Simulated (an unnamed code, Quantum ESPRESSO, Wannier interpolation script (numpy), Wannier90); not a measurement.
# Berry curvature and Hall response of free-standing triangular Co monolayer, spacing 3.0 A

How large a transverse current does the Berry curvature of free-standing triangular Co monolayer, spacing 3.0 A drive, and how does it follow the filling?

Program: the unnamed code. Level of theory: PBE, plane waves, spinors with spin–orbit coupling; Wannier interpolation. Results are calculated unless marked as measured.

## (1) Set-up

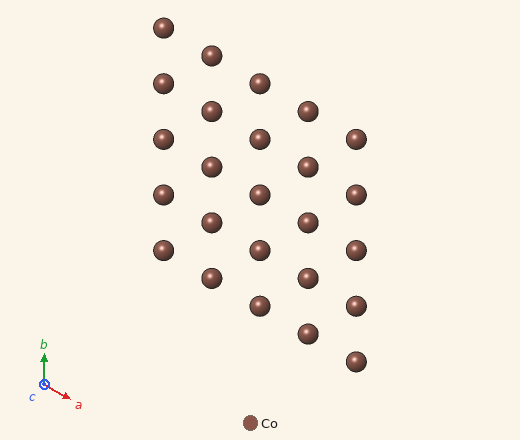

Start, viewed from above; cobalt brown. 4×4×1 cells are drawn. Some periodic images of atoms are drawn too.

The cell holds 1 atom: 1 Co. Cell: a = 3.000 Å, b = 3.000 Å, c = 14.000 Å, α = 90.0°, β = 90.0°, γ = 120.0°. model lattice. Vacuum lies along c.

 

## (2) The state with spin–orbit coupling

Without spin–orbit coupling the anomalous Hall conductivity of a collinear magnet vanishes, so the run uses two-component states. It also sets the energy scale for the windows of the Wannier step. With the coupling on, the direction of the moments lowers the symmetry and decides which components may be finite. A path through the zone is solved too, as a test for the model.

Starting order: parallel moments, majority spin along (0.00, 0.00, 1.00).

The input, input.yaml:

```yaml
crystal:
  lattice:
    - [3.0, 0.0, 0.0]
    - [-1.5, 2.598076, 0.0]
    - [0.0, 0.0, 14.0]
  atoms:
    - { symbol: Co, position: [0.0, 0.0, 0.5], spin: 2.0, spin_axis: [0.0, 0.0, 1.0] }
kpoints:
  mp_grid: { grid: [8, 8, 1] }
  band_path:
    path:
      - [0.0, 0.0, 0.0]
      - [0.5000000153, -2.03e-08, 0.0]
      - [0.3333333435, 0.3333333028, 0.0]
      - [0.0, 0.0, 0.0]
    npoints: 15
scf:
  occupations: { method: fermi_dirac, width: 0.05 }
  n_extra_bands: 11
  max_iter: 120
hamiltonian:
  xc: pbe
  pseudopotentials: { kind: nc_fr }
magnetization:
  noncollinear: true
  spin_orbit: true
basis:
  ecutwfc: 1040.0
output:
  write_bands: true
  eigenvalues: true
checkpoint:
  write: ck
```

Run with:

```console
dft run input.yaml --threads 2 --pin off --max-ram 6144MiB --backend cpu --events-out ev --progress --plain --runs-dir out
```

Numbers of over 12 decimals in the logs are rounded to 6 here.

The program printed:

```text
Warning: basis.ecutwfc = 1040 eV is below the records' recommended 1306.14654 eV, and the density's cutoff is lower with it unless basis.ecutrho_ratio is high enough to keep the records' density cutoff: compare with a run at a higher cutoff
scf.n_extra_bands = 11 over 17 filled bands (N_el = 17.0): the run solves 28 bands
Engine: dft, aarch64-unknown-linux-gnu
Pseudopotentials: kind: nc_fr
Pseudopotential: Co, nc_fr, valence charge 17, recommended cutoff 1306.14654 eV (normal), Co.nc_fr.paw (PseudoDojo's, or run here from an input of PseudoDojo's: the run reads no file of this project's for it)
Functional definition: PBE
  parameter kappa = 0.804
  parameter beta = 0.066725
  exchange = pbe_x(kappa = kappa, mu = beta*pi^2/3)
  correlation = pbe_c(beta = beta)
Crystal: 1 atoms, lattice volume = 109.119 Å³
Basis set: ecut = 1040 eV, 8275 PW (Γ)
Bands: 28, of which v1, the nominal top of the filled ones, is band 17 counted from 1 (16 counted from 0)
Symmetry: 12 space group operations + 12 with time reversal
Magnetic group: BNS 191.240 (UNI 1470), of the structure as read, at distance tolerance 4.8e-5 Å
k-points: 10 of 64 (time reversal used)
Projection manifold: j_resolved (fully-relativistic pseudo-atomic orbitals)
Non-local potential: Co, projectors of the file, l = 0: 2, l = 1: 4, l = 2: 4
Initial density: superposition of atomic densities (neutral atoms: chi_scale 0, normalization atom)
Starting moments: Σ|m| = 2 μB on 1 of 1 site
Initial wavefunctions: pseudopotential atomic-orbital guess
Functional: x = pbe(κ = 0.804, μ = 0.219515), c = pbe(β = 0.066725)
SCF iter   1: F=—  HF=-4161.426730 eV  |F-HF|=—  |Δ(HF+E_count)|=         —  Δρ=6.76e-2  dr2=4.20e0  dr2_m=6.10e-1  ethr=3.10e-3  |M|=1.75e0 ∫|m|=1.77e0 μB  |m|>n=1.3e-1 m-floor=1.3e-1 τ_xc=0.0e0 mc-row=1.3e-1  β_m=0.30  ⟨swp⟩=8.9  Hψ=1813  notcnv=0  defer=14
preconditioner: auto → none  [metal: Δε(μ)=0.011 eV  Ē_g=7.616 eV  σ=0.050 eV  W_gap=0.06  n_scr=8 (ndim 8)  ℏωp=10.7 eV  f_vac=0.693  D(μ)=8.76/eV (n_scr^D=94)  sad-step TF]
SCF iter   2: F=—  HF=-4160.894225 eV  |F-HF|=—  |Δ(HF+E_count)|=   5.33e-1  Δρ=3.87e-2  dr2=2.58e-1  dr2_m=3.74e-1  ethr=3.10e-3  |M|=2.15e0 ∫|m|=2.16e0 μB  |m|>n=5.7e-3 m-floor=6.5e-3 τ_xc=8.6e-4 mc-row=6.5e-3 uncertified=442  β_m=1.00  ⟨swp⟩=3.7  Hψ=705  notcnv=0  defer=38
SCF iter   3: F=—  HF=-4160.922627 eV  |F-HF|=—  |Δ(HF+E_count)|=   2.84e-2  Δρ=1.44e-2  dr2=1.21e-1  dr2_m=2.12e-2  ethr=1.52e-3  |M|=2.15e0 ∫|m|=2.25e0 μB  |m|>n=4.2e-3 m-floor=4.6e-3 τ_xc=1.9e-3 mc-row=4.6e-3 uncertified=32118  β_m=1.00  ⟨swp⟩=2.9  Hψ=490  notcnv=0  defer=41
SCF iter   4: F=—  HF=-4160.908098 eV  |F-HF|=—  |Δ(HF+E_count)|=   1.45e-2  Δρ=1.21e-2  dr2=5.22e-2  dr2_m=3.15e-2  ethr=7.10e-4  |M|=2.15e0 ∫|m|=2.24e0 μB  |m|>n=1.8e-3 m-floor=2.2e-3 τ_xc=3.2e-3 mc-row=2.2e-3 uncertified=41930  β_m=0.30  ⟨swp⟩=3.3  Hψ=578  notcnv=0  defer=40
Mixer restart at iter 4: flushing history
spin-set hold released at iteration 4 (site moments contracting): the magnetisation degrees of freedom join the quasi-Newton model from the next iteration; the mixer history was flushed
SCF iter   5: F=—  HF=-4160.900560 eV  |F-HF|=—  |Δ(HF+E_count)|=   7.54e-3  Δρ=6.01e-3  dr2=1.09e-2  dr2_m=9.16e-3  ethr=3.07e-4  |M|=2.15e0 ∫|m|=2.28e0 μB  |m|>n=1.2e-1 m-floor=1.2e-1 τ_xc=4.4e-3 mc-row=1.2e-1 uncertified=22736  β_m=0.34  ⟨swp⟩=2.4  Hψ=441  notcnv=0  defer=38
SCF iter   6: F=—  HF=-4160.901008 eV  |F-HF|=—  |Δ(HF+E_count)|=   4.47e-4  Δρ=5.88e-3  dr2=6.30e-3  dr2_m=8.17e-3  ethr=6.43e-5  |M|=2.15e0 ∫|m|=2.26e0 μB  |m|>n=8.3e-2 m-floor=8.5e-2 τ_xc=5.5e-3 mc-row=8.5e-2 uncertified=24452  β_m=0.42  ⟨swp⟩=2.0  Hψ=330  notcnv=0  defer=38
SCF iter   7: F=—  HF=-4160.903267 eV  |F-HF|=—  |Δ(HF+E_count)|=   2.26e-3  Δρ=5.84e-3  dr2=2.93e-3  dr2_m=8.65e-3  ethr=3.71e-5  |M|=2.15e0 ∫|m|=2.27e0 μB  |m|>n=1.6e-2 m-floor=1.7e-2 τ_xc=7.9e-3 mc-row=1.7e-2 uncertified=24818  β_m=0.71  ⟨swp⟩=2.4  Hψ=388  notcnv=0  defer=38
SCF iter   8: F=—  HF=-4160.901955 eV  |F-HF|=—  |Δ(HF+E_count)|=   1.31e-3  Δρ=5.49e-3  dr2=2.48e-3  dr2_m=7.65e-3  ethr=1.73e-5  |M|=2.15e0 ∫|m|=2.27e0 μB  |m|>n=4.6e-3 m-floor=5.0e-3 τ_xc=7.0e-3 mc-row=5.0e-3 uncertified=22662  β_m=0.26  ⟨swp⟩=1.4  Hψ=260  notcnv=0  defer=38
SCF iter   9: F=-4160.908254 eV  HF=-4160.905001 eV  |F-HF|=3.25e-3  |Δ(HF+E_count)|=   3.05e-3  Δρ=6.49e-3  dr2=3.44e-3  dr2_m=1.07e-2  ethr=1.46e-5  |M|=2.15e0 ∫|m|=2.27e0 μB  |m|>n=0.0e0 m-floor=0.0e0 τ_xc=1.4e-2 mc-row=0.0e0 uncertified=810  β_m=0.43  ⟨swp⟩=1.4  Hψ=246  notcnv=0  defer=38
[...]
SCF iter  15: F=-4160.942276 eV  HF=-4160.936175 eV  |F-HF|=6.10e-3  |Δ(HF+E_count)|=   9.43e-3  Δρ=9.69e-3  dr2=1.21e-2  dr2_m=2.30e-2  ethr=1.46e-5  |M|=2.15e0 ∫|m|=2.25e0 μB  |m|>n=0.0e0 m-floor=0.0e0 τ_xc=3.2e-2 mc-row=0.0e0 uncertified=748  β_m=0.32  ⟨swp⟩=2.3  Hψ=441  notcnv=0  defer=38
SCF iter  16: F=-4160.952191 eV  HF=-4160.948883 eV  |F-HF|=3.31e-3  |Δ(HF+E_count)|=   1.27e-2  Δρ=6.77e-3  dr2=5.18e-3  dr2_m=1.15e-2  ethr=1.46e-5  |M|=2.15e0 ∫|m|=2.25e0 μB  |m|>n=0.0e0 m-floor=0.0e0 τ_xc=3.9e-2 mc-row=0.0e0 uncertified=818  β_m=0.66  ⟨swp⟩=2.0  Hψ=470  notcnv=0  defer=38
SCF iter  17: F=-4160.953030 eV  HF=-4160.951138 eV  |F-HF|=1.89e-3  |Δ(HF+E_count)|=   2.26e-3  Δρ=5.48e-3  dr2=3.79e-3  dr2_m=7.53e-3  ethr=1.46e-5  |M|=2.15e0 ∫|m|=2.25e0 μB  |m|>n=0.0e0 m-floor=0.0e0 τ_xc=4.0e-2 mc-row=0.0e0 uncertified=824  β_m=0.83  ⟨swp⟩=1.0  Hψ=300  notcnv=0  defer=38
SCF iter  18: F=-4160.950995 eV  HF=-4160.947407 eV  |F-HF|=3.59e-3  |Δ(HF+E_count)|=   3.73e-3  Δρ=7.35e-3  dr2=6.58e-3  dr2_m=1.36e-2  ethr=1.46e-5  |M|=2.15e0 ∫|m|=2.25e0 μB  |m|>n=0.0e0 m-floor=0.0e0 τ_xc=3.8e-2 mc-row=0.0e0 uncertified=754  β_m=0.20  ⟨swp⟩=2.3  Hψ=372  notcnv=0  defer=38
SCF iter  19: F=-4160.953888 eV  HF=-4160.952435 eV  |F-HF|=1.45e-3  |Δ(HF+E_count)|=   5.03e-3  Δρ=4.27e-3  dr2=1.60e-3  dr2_m=4.59e-3  ethr=1.46e-5  |M|=2.15e0 ∫|m|=2.25e0 μB  |m|>n=0.0e0 m-floor=0.0e0 τ_xc=3.9e-2 mc-row=0.0e0 uncertified=814  β_m=0.57  ⟨swp⟩=2.1  Hψ=492  notcnv=0  defer=38
SCF iter  20: F=-4160.954383 eV  HF=-4160.954066 eV  |F-HF|=3.17e-4  |Δ(HF+E_count)|=   1.63e-3  Δρ=2.46e-3  dr2=7.45e-4  dr2_m=1.42e-3  ethr=9.43e-6  |M|=2.15e0 ∫|m|=2.24e0 μB  |m|>n=0.0e0 m-floor=0.0e0 τ_xc=4.3e-2 mc-row=0.0e0 uncertified=866  β_m=0.79  ⟨swp⟩=2.0  Hψ=470  notcnv=0  defer=38
SCF iter  21: F=-4160.954638 eV  HF=-4160.954618 eV  |F-HF|=1.98e-5  |Δ(HF+E_count)|=   5.52e-4  Δρ=5.90e-4  dr2=4.39e-5  dr2_m=8.44e-5  ethr=4.38e-6  |M|=2.15e0 ∫|m|=2.24e0 μB  |m|>n=0.0e0 m-floor=0.0e0 τ_xc=4.2e-2 mc-row=0.0e0 uncertified=922  β_m=0.89  ⟨swp⟩=2.2  Hψ=410  notcnv=0  defer=38
SCF iter  22: F=-4160.954655 eV  HF=-4160.954654 eV  |F-HF|=4.40e-7  |Δ(HF+E_count)|=   3.60e-5  Δρ=8.98e-5  dr2=1.04e-6  dr2_m=2.17e-6  ethr=2.58e-7  |M|=2.15e0 ∫|m|=2.24e0 μB  |m|>n=0.0e0 m-floor=0.0e0 τ_xc=4.1e-2 mc-row=0.0e0 uncertified=1032  β_m=0.95  ⟨swp⟩=2.2  Hψ=360  notcnv=0  defer=38
SCF iter  23: F=-4160.954655 eV  HF=-4160.954655 eV  |F-HF|=6.29e-9  |Δ(HF+E_count)|=   8.64e-7  Δρ=1.56e-5  dr2=4.67e-8  dr2_m=5.79e-8  ethr=5.88e-10  |M|=2.15e0 ∫|m|=2.24e0 μB  |m|>n=0.0e0 m-floor=0.0e0 τ_xc=4.1e-2 mc-row=0.0e0 uncertified=832  β_m=0.97  ⟨swp⟩=10.8  Hψ=1563  notcnv=0
SCF iter  24: F=-4160.954655 eV  HF=-4160.954655 eV  |F-HF|=3.98e-9  |Δ(HF+E_count)|=   2.06e-8  Δρ=5.11e-6  dr2=7.61e-9  dr2_m=4.12e-9  ethr=2.75e-10  |M|=2.15e0 ∫|m|=2.24e0 μB  |m|>n=0.0e0 m-floor=0.0e0 τ_xc=4.1e-2 mc-row=0.0e0 uncertified=828  ⟨swp⟩=4.2  Hψ=762  notcnv=0
at 4 of the mixer's solves, the last at iteration 18, it left a direction of its history that read negative out of its fit and stepped the other way along it
SCF 1 converged in 24 iterations: F = -4160.954655 eV  dr2 = 7.61e-9
NSCF: frozen V_eff on 46 k-points
SCF converged after 24 iterations
Magnetization: |M| = 2.1483 μB,  M = (-0.0000, +0.0000, +2.1483) μB
Absolute magnetization: 2.2437 μB (∫|m|)
  site 0: m = (-0.0000, +0.0000, +2.1594) μB, |m| = 2.1594 μB  (R = 1.24 Å)
Free energy (F): -4160.954655 eV
Harris-Foulkes:  -4160.954655 eV  (|F-HF|=3.98e-9)
Internal energy: -4160.928505 eV  (E = F + TS)
E sigma→0 (E₀):  -4160.941580 eV
Entropy (-TS):   -0.026150 eV (-26.150 meV/atom)
Fermi energy:    -1.753603 eV
--- Per-component energies (eV) ---
  E_band       = -582.888380
  E_kinetic    = 1851.006549
  E_local      = -10101.171060  (includes V_loc(G=0)·N_el)
  E_nonlocal   = -519.953892
  E_hartree    = 4377.594132
  E_xc         = -759.887271
  E_vxc        = -567.952675  (∫ρ·V_xc dr)
  E_ewald      = 991.483037
  E_smearing   = -0.026150  (= −TS)
  E_closure    = 0.000000  (closes the sum)
  Σ components = -4160.954655   (vs F -4160.954655, Δ=0.00e0)
--- Band table (eV; the first three rows and the last of 10) ---
  k-point 0: bands = [... 13 lower, -3.3071, -3.2229, -1.8716, -1.7352, -1.7088, -1.6306, -1.5613, -0.8511, ... 7 higher]
  k-point 1: bands = [... 13 lower, -3.4412, -3.2728, -1.9675, -1.9147, -1.6876, -1.6623, -1.4791, -0.3811, ... 7 higher]
  k-point 2: bands = [... 13 lower, -3.6286, -3.3245, -2.3297, -2.0582, -1.7461, -1.3673, -1.2810, 0.8349, ... 7 higher]
  k-point 9: bands = [... 13 lower, -2.4324, -2.4029, -2.1405, -1.9306, -0.9743, 1.4178, 1.7745, 1.8773, ... 7 higher]
```

The job ended after 65 s (2 threads of Arm Neoverse V1, shared host; peak memory 0.86 GiB).

In the SCF lines HF is the Harris–Foulkes energy and dr2 the Hartree energy of the density residual, in eV; the loop may stop once dr2 is under the threshold and the program's other checks hold. Hψ counts applications of the Hamiltonian.

Numbers from this step:

```yaml
fermi_energy: -1.754 eV
magnetization: 2.148 μB
```

Spin moment about the atom, smooth weight 0.5 Å wide by atom:

```tsv
atom	x (μB)	y (μB)	z (μB)	size
Co1	0.00	0.00	2.03	2.03
```

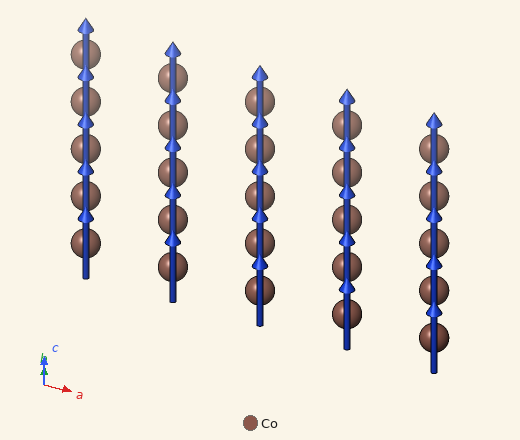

Spin moment about the atom, smooth weight 0.5 Å wide as arrows, the longest 2.03 μB. 4×4×1 cells are drawn. Some periodic images of atoms are drawn too.

The run ends ferromagnetic, in the typed pattern.

The cutoff lies under the one recommended for these potentials, to save time; total energies need not be converged at it.

## (3) The Wannier set

Hall sums need up to millions of k-points, far too many to solve directly. Wannier functions carry the Hamiltonian from a coarse mesh to any point. States in the frozen window are kept exactly on the mesh, and the wide outer window gives the s and p orbitals states to project on.

Trial orbitals: Co 4s, Co 4p and Co 3d (18 spinor functions). The windows are counted from the Fermi energy of the run before: outer to 38.0 eV above it, frozen to 3.0 eV.

input.yaml, the sections that differ from step 2:

```yaml
kpoints:
  mp_grid: { grid: [8, 8, 1] }
checkpoint:
  read: ck
  post_process_only: true
output:
  wannier:
    kmesh: [5, 5, 1]
    projections:
      - { species: Co, l: s, shell: 4 }
      - { species: Co, l: p, shell: 4 }
      - { species: Co, l: d, shell: 3 }
    seedname: w
    disentanglement:
      window: [-6.28, 36.25]
      frozen_window: [-6.28, 1.25]
      conv_tol: 1.0e-07
      mix: 1.0
    minimise: true
    conv_tol: 1.0e-05
    max_iter: 1500
    write_tb: true
    ahc: { kmesh: [20, 20, 1], sigma_tolerance_s_per_cm: 50.0 }
# crystal, scf, hamiltonian, magnetization, basis: as in step 2
```

The program printed:

```text
[...]
Co: the file doesn't list 4p, so it is added from the neutral free atom
[...]
Crystal: 1 atoms, lattice volume = 109.119 Å³
Basis set: ecut = 1040 eV, 8275 PW (Γ)
Bands: 28, of which v1, the nominal top of the filled ones, is band 17 counted from 1 (16 counted from 0)
Symmetry: 12 space group operations + 12 with time reversal
[...]
k-points: 10 of 64 (time reversal used)
Projection manifold: j_resolved (fully-relativistic pseudo-atomic orbitals)
[...]
Stability of the state it starts from, as read at its close in the noncollinear treatment: not read negative (Ritz values of 1 − χ₀K, real part plus size of imaginary part, from 0.70 to 0.76, by its mixing steps under the symmetry group of the SCF that read it)
Starting moments: Σ|m| = 2 μB on 1 of 1 site; this step starts from the density that it was given
[...]
NSCF: frozen V_eff on 10 k-points
SCF 1: post-processed at a frozen density
[...]
the Wannier pass solved 7 of the 25 points of its mesh, and has the states at the others by symmetry: states obtained by the crystal's operations at points that were solved too leave a residual of 2.74e-13 eV (read by the count's bands and the next), within 1.11e-5 eV
[...]
post-processed at a frozen density (a non-self-consistent diagonalisation pass)
Frozen density: held to its close (this run's Kohn–Sham map moves it by 1.014 times the closing residual that it is held to, a close tighter than 2.5e-8 e/Å³ being held as that figure; up to 4 times is held)
Magnetization: |M| = 2.1483 μB,  M = (-0.0000, +0.0000, +2.1483) μB
Absolute magnetization: 2.2437 μB (∫|m|)
  site 0: m = (-0.0000, +0.0000, +2.1594) μB, |m| = 2.1594 μB  (R = 1.24 Å)
Free energy (F): -4160.954655 eV
[...]
Internal energy: -4160.928505 eV  (E = F + TS)
E sigma→0 (E₀):  -4160.941580 eV
Entropy (-TS):   -0.026150 eV (-26.150 meV/atom)
Fermi energy:    -1.753603 eV
[...]
--- Band table (eV; the first three rows and the last of 10) ---
  k-point 0: bands = [... 13 lower, -3.3071, -3.2229, -1.8716, -1.7352, -1.7088, -1.6306, -1.5613, -0.8511, ... 7 higher]
  k-point 1: bands = [... 13 lower, -3.4412, -3.2728, -1.9675, -1.9147, -1.6876, -1.6623, -1.4791, -0.3811, ... 7 higher]
  k-point 2: bands = [... 13 lower, -3.6286, -3.3245, -2.3297, -2.0582, -1.7461, -1.3673, -1.2810, 0.8349, ... 7 higher]
  k-point 9: bands = [... 13 lower, -2.4324, -2.4029, -2.1405, -1.9306, -0.9743, 1.4178, 1.7745, 1.8773, ... 7 higher]
Wannier search: line search 1 of at most 1500: gauge-dependent spread (as the search counts it) 8.5772188 Å², largest recent change 2.3e0 Å² and fall left 3.0e-2 Å² against conv_tol 1.0e-5 Å², 0 stops escaped
WARN: <dir> by an estimate from the overlaps, the levels of the selected subspace lie 0.044 eV from the frozen bands on average, midway between mesh points. Up to 0.02 eV counts as a good interpolation. More projections, another frozen window or a finer output.wannier.kmesh can bring them closer
WARN: <dir> 44 periodic images of 44 elements of H(R) lie 4.88e-4 to 1.95e-3 Å beyond their element's nearest image, near the 9.77e-4 Å window within which an element is shared among its images; whether they share it moves the interpolated H(k) by 1.7e-2 eV (Frobenius norm, root mean square over the Brillouin zone); at the model's own mesh points H(k) does not change
```

Elapsed: 4.8 min, on 2 threads; peak memory 2 GiB; 9.5 min of CPU time.

Read from the output:

* gauge-invariant spread: 14.01 Å²
* total spread: 18.06 Å²
* line searches of the spread: 61
* subspace iterations: 39
* mean miss of frozen states between mesh points: 0.04446 eV

w.ahc.toml

```text
mesh = [20, 20, 1]
sigma_tolerance_s_per_cm = 50.0
# the errors of sigma are of its sum over the zone: they say nothing of the Wannier model that is summed
dis_n_iter = 39
dis_converged = true
minimise_n_iter = 61
minimise_converged = true
minimise_end = "settled"
b_vectors_match_mmn = true
fermi_source = "both-meshes"

[[fermi]]
fermi_ev = -1.7575
sigma_source = "wannier-interpolation"
sigma_s_per_cm = [0.0199, 0.0493, -64.7503]

[fermi.scan]
fermi_ev = -1.7575
bz_sum = "stratified"
sigma_s_per_cm = [0.0199, 0.0493, -64.7503]
sigma_error_s_per_cm = [0.0123, 0.0166, 1.7481]
stratified_sigma_s_per_cm = [0.0199, 0.0493, -64.7503]
stratified_standard_error_s_per_cm = [0.0123, 0.0166, 1.7481]
near_crossing_error_s_per_cm = 39.8384
filled_states_min_max = [8, 10]
cells_refined = 2

[fermi.scan.terms_ang2]
omega_bar = [0.0000, -0.0000, 0.0003]
d_a = [-0.0000, -0.0002, 0.0185]
d_d = [0.0000, 0.0000, 0.2713]
```

(Continued in part 2 of 2.)

[Logs and program files are shortened in this print: banners, set-up blocks, solver, clock and traceback lines can be left out without a mark of their own.]

[Logs are printed without paths, hosts, clocks, repeated set-up lines and the standing remarks that a program may print on its own settings, such as how far it seeks lower states.]

[Hosts, paths, dates, database ids (printed as entryN), source tags and the programs' standing remarks are cut or masked in the printed files.]

[Where a cell is said to come from a database of computed structures, the database is the Materials Project.]

[Lattice constants of own cells that a recipe calls measured were typed without a cited source.]

[This study's Quantum ESPRESSO runs used version 7.5.]
